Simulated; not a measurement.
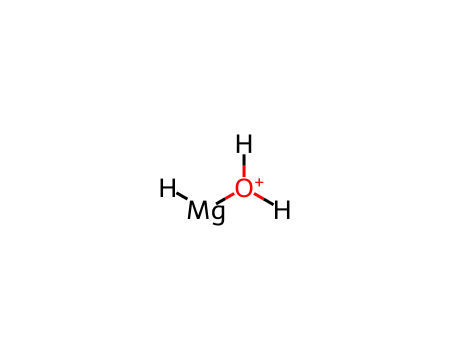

The drawing above gives the connectivity. Charge +1, singlet. The computed structure is the end point of a PBE0-D4/def2-TZVP optimisation. No frequency run is at hand to confirm it as a minimum.

Describe the 3D structure.

Formula H₃MgO⁺. As SMILES it reads `[OH2+][MgH]`. All atoms lie on one plane. Coordination: 1 O trigonal planar; 1 Mg linear.

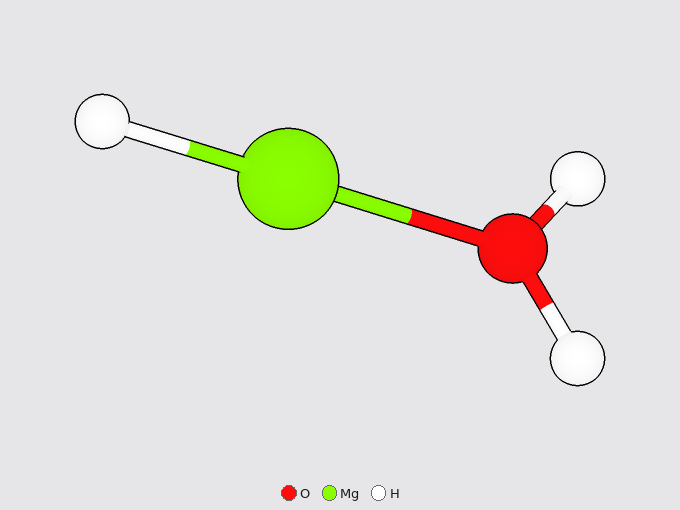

Run time: the PBE0-D4/def2-TZVP relaxation behind this (5 atoms in its input) took 4.5 s of wall time on 2 threads of Arm Neoverse V1. The host was shared, and the program was a development build.
